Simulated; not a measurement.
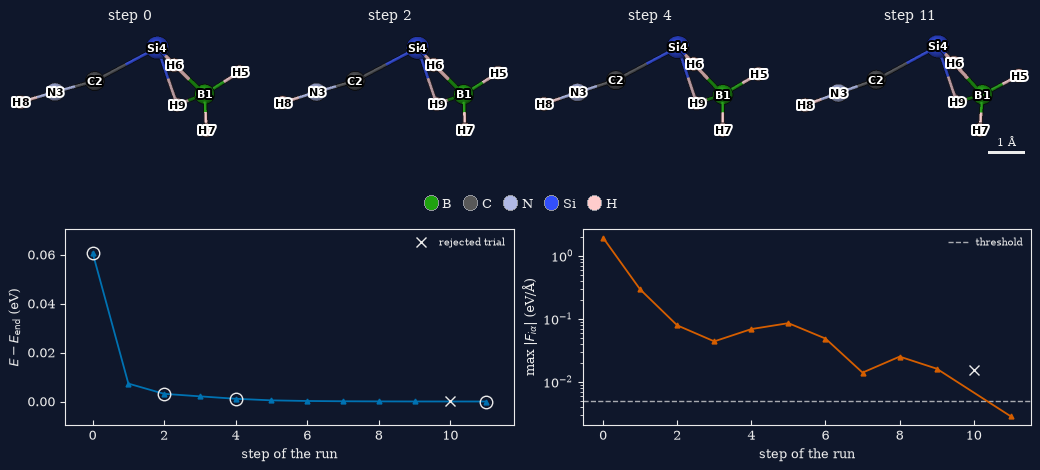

Frames of a relaxation of CH5BNSi (charge +1), marked on the history of the run. Style: ball-and-stick. Shown at a tilt.



Computed with an electronic-structure code, RKS PBE0-D4/def2-TZVP.

Input file:
```yaml
crystal:
  periodic: [false, false, false]
  atoms:
    - {symbol: B, position_ang: [-1.308445, 1.105247, -0.533445]}
    - {symbol: C, position_ang: [1.002790, -0.677786, 0.583899]}
    - {symbol: N, position_ang: [1.704447, -1.608894, 0.569115]}
    - {symbol: Si, position_ang: [0.040321, 1.083012, 1.044369]}
    - {symbol: H, position_ang: [-1.816265, 2.151784, -0.183682]}
    - {symbol: H, position_ang: [0.017183, 1.252647, -0.649057]}
    - {symbol: H, position_ang: [-1.658135, 0.485201, -1.511657]}
    - {symbol: H, position_ang: [2.309151, -2.433802, 0.535321]}
    - {symbol: H, position_ang: [-1.317857, 0.227908, 0.477770]}
basis:
  gaussian: {orbitals: def2-TZVP}
total_charge: 1
hamiltonian: {xc: pbe0, dispersion: d4}
relax: {f_tol: 0.005, max_steps: 200}
```

Launched with:
```bash
dft run in.yaml --threads 2 --pin off --events-out ev --progress --plain --max-ram 4352MiB
```

Describe the path.

The energy falls by 0.061 eV in 10 accepted moves (11 points after the start). Largest force component: 1.9 eV/Å at the start, 0.0028 eV/Å at the end. The line search rejected the trial step at point 10 of the run, counted from 0. H7 moves most after the best rigid fit: 0.18 Å. By element the largest moves are H 0.18 Å, N 0.10 Å, B 0.06 Å, C 0.06 Å, Si 0.05 Å. Among the contacts that change: Si4–H6 1.702 → 1.660 Å, C2–Si4 2.059 → 2.035 Å, C2–N3 1.166 → 1.144 Å, B1–H5 1.215 → 1.194 Å. Bond angles that change, for instance: N3–C2–Si4 165.3° → 169.5°, Si4–B1–H7 142.8° → 139.5°, B1–Si4–C2 98.2° → 95.2°. Cost: 34 s on 2 threads of Arm Neoverse V2, with other jobs on the host. From step 0 to 2: H8 moves most (0.06 Å), energy −0.058 eV. From step 2 to 4: H7 moves most (0.06 Å), energy −0.002 eV. From step 4 to 11: H7 moves most (0.08 Å), energy −0.001 eV.

```csv
step,"E − E(0), eV","largest force component, eV/Å",note
0,0.0000,1.9448,
1,-0.0535,0.2936,
2,-0.0577,0.0789,
3,-0.0588,0.0439,
4,-0.0597,0.0688,
5,-0.0604,0.0854,
6,-0.0607,0.0486,
7,-0.0608,0.0140,
8,-0.0608,0.0251,
9,-0.0608,0.0162,
10,-0.0608,0.0156,rejected
11,-0.0609,0.0028,
```
